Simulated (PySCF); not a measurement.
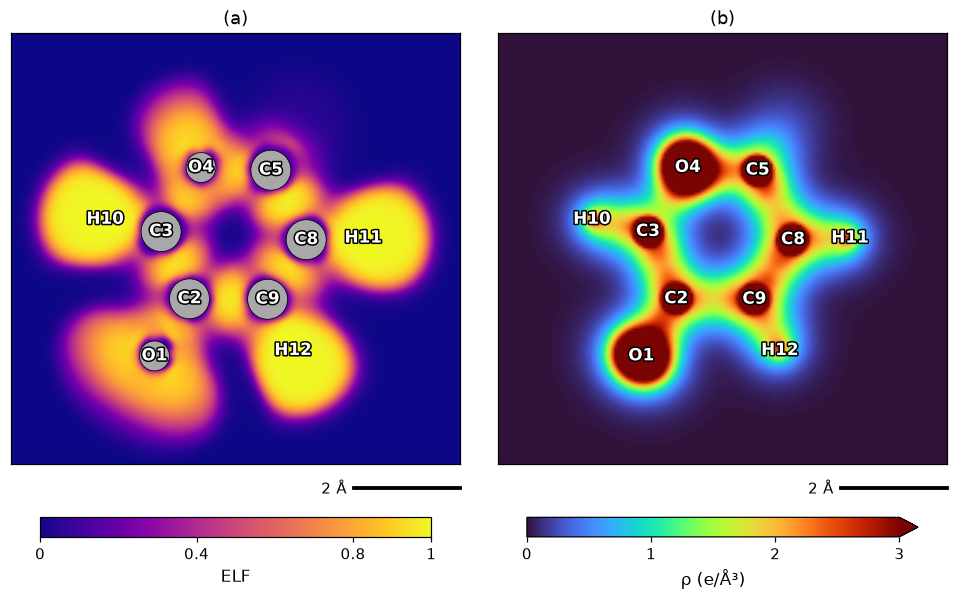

The picture shows: C5H3F2O2 (SMILES [O-]C1=COC(F)(F)C=C1) (charge −1). (a) electron localisation function; (b) total electron density on the plane of atoms C2, C3 and O4. Grey discs cover the atomic cores in the ELF map.

Geometry: GFN2-xTB.

Level of theory: PySCF 2.14.0, PBE0/pcSseg-1, SCF density, gas phase, non-relativistic.

```xyz
12

O     2.7774    0.3089    0.2606
C     1.5446    0.0701    0.1301
C     0.9861   -1.1673   -0.0836
O    -0.4050   -1.4255   -0.2315
C    -1.2649   -0.4294   -0.1628
F    -2.2635   -0.7527    0.7999
F    -2.0921   -0.4584   -1.3225
C    -0.7648    0.9329    0.0661
C     0.5485    1.1523    0.2000
H     1.5332   -2.0889   -0.1643
H    -1.5210    1.7033    0.1134
H     0.9225    2.1540    0.3686
```

**Interpret the plot.**

The plane passes through O, C and H nuclei.
C–O (1.26 Å): the density is about 2.9 e/Å³ at the midpoint; the ELF peaks at about 0.85 between the atoms, as expected for a short, strongly polar bond.
C–C (1.34 Å): ρ at the midpoint is about 2.3 e/Å³; the ELF peaks at about 0.95 between the atoms: a short, multiple covalent bond.
C–H (1.07 Å): the density is about 2 e/Å³ at the midpoint; the ELF climbs to about 1 towards the hydrogen, as it does in any bond to H: an ordinary covalent bond to hydrogen.
C–O (1.32 Å): ρ is about 2.6 e/Å³ halfway; the ELF peaks at about 0.90 between the atoms: a shared but strongly polarised pair.
C–O (1.42 Å): the density is about 1.9 e/Å³ at the midpoint, with its minimum of 1.6 e/Å³ about 0.5 Å from C; the ELF peaks at about 0.90 between the atoms: a shared but strongly polarised pair.
The ELF also peaks beside O1 and O4, away from the bonds: lone-pair regions.

Cost: the PBE0/pcSseg-1 NMR shielding run behind this (12 atoms in its input) took 2 min of wall time on one thread of Intel Xeon at 2.5 GHz, with a peak memory of 0.82 GiB. The host was shared, so the time is rough.
